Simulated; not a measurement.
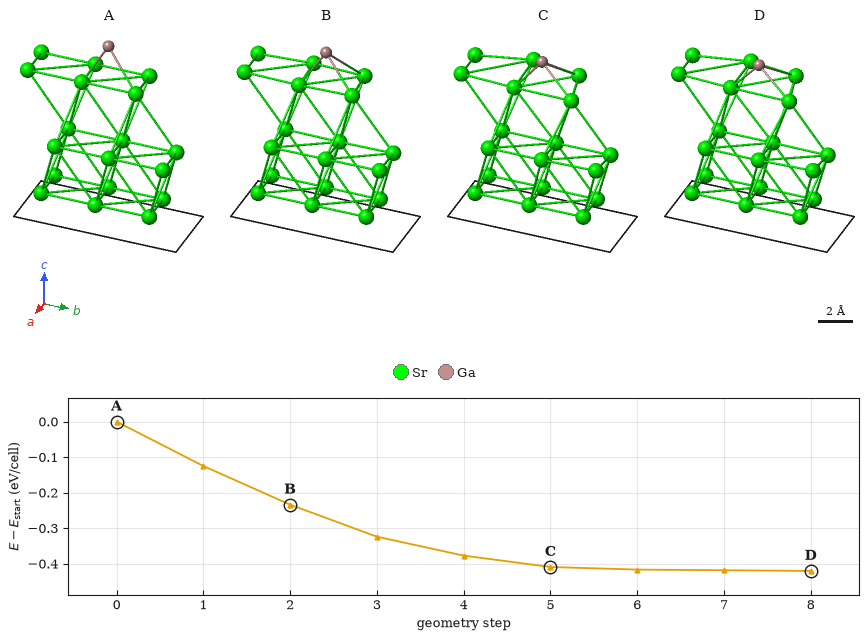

Frames of a constrained relaxation of a slab of composition Sr18Ga, marked on the history of the run. The picture is a ball-and-stick view of the cell of the calculation, outlined in the plane, without the vacuum (origin shifted), seen slightly off an axis.

It is Ga on Sr(111), set down by a guess. The run was meant to prepare an end point of a later path (adatom hop) calculation, from a guessed geometry; whether the relaxed structure still is that end point isn't judged here. 6 atoms are held fixed.

These are results of DFT PBE, scalar-relativistic, plane waves, PAW, not measurements. Set-up: plane-wave cutoff 420 eV; k-point mesh 2 × 2 × 1; occupations fermi dirac; smearing width 0.05 eV; no spin polarisation; atoms relaxed in a fixed cell; force threshold 0.03 eV/Å; at most 60 steps.

Question: What happens along the run?

Answer: The largest move is that of the Ga atom, 1.14 Å at 8° to the normal (−c side). By element the largest moves are Ga 1.14 Å, Sr 0.57 Å. The lattice vectors keep their values. Some distances before and after: Ga–Sr 4.605 → 3.472 Å, Ga–Sr 4.414 → 3.556 Å, Sr–Sr 4.299 → 4.867 Å, Sr–Sr 4.299 → 4.736 Å. Among the angles between lasting bonds that change: Sr–Ga–Sr 80.3° → 105.8°. The energy falls by 0.420 eV per cell of the calculation in 8 geometry steps. The largest force component left free by the constraints goes from 0.44 to 0.0078 eV/Å. From step 0 to 2: the Ga atom moves most (0.39 Å), energy −0.234 eV per cell of the calculation. From step 2 to 5: the Ga atom moves most (0.57 Å), energy −0.175 eV per cell of the calculation. From step 5 to 8: the Ga atom moves most (0.20 Å), energy −11.1 meV per cell of the calculation.

| step | E − E(0), meV/atom | largest force component, eV/Å |
| --- | --- | --- |
| 0 | 0.00 | 0.4423 |
| 1 | -6.57 | 0.4106 |
| 2 | -12.30 | 0.1945 |
| 3 | -17.04 | 0.1562 |
| 4 | -19.84 | 0.0817 |
| 5 | -21.53 | 0.0829 |
| 6 | -21.91 | 0.0492 |
| 7 | -22.01 | 0.0265 |
| 8 | -22.11 | 0.0078 |

The PBE relaxation behind this (19 atoms in its input) took 68 s of wall time on 4 threads of Intel Xeon Platinum 8559C (Emerald Rapids), with a peak memory of 4 GiB. Command: `dft run input.yaml --threads 4 --pin off --max-ram 10240MiB --backend cpu --events-out ev --progress --plain --runs-dir out`. The host was shared, and the program was a development build.
